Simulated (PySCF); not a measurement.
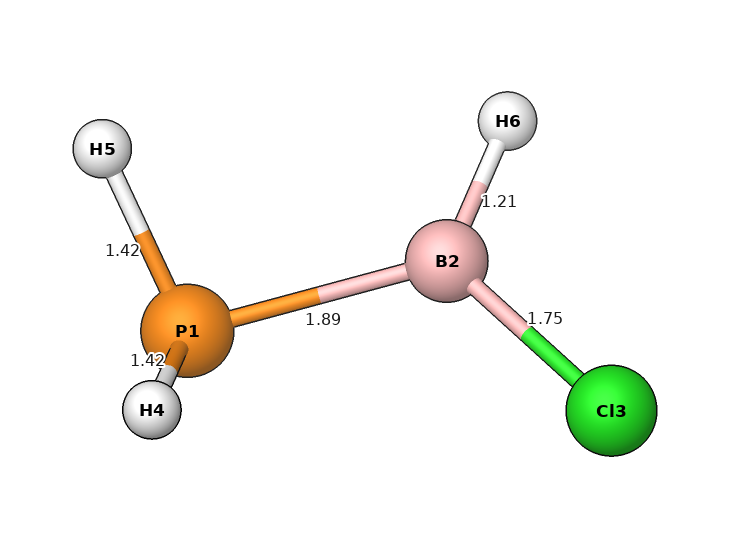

The numbers beside the sticks are distances in Å. Sticks don't show bond order. The computed structure is the end point of a PBE0-D3(BJ)/def2-SVP optimisation. No frequency run is at hand to confirm it as a minimum.

Assign a bond order to each marked bond.

Answer. P1–B2 single; P1–H4 single; P1–H5 single; B2–Cl3 single; B2–H6 single.

Write the SMILES.

Answer. PBCl

Timing: the PBE0-D3(BJ)/def2-SVP geometry optimisation behind this (6 atoms in its input) took 6.8 s of wall time on one thread of Arm Neoverse V1, with a peak memory of 0.29 GiB. The host was shared, so the time is rough.
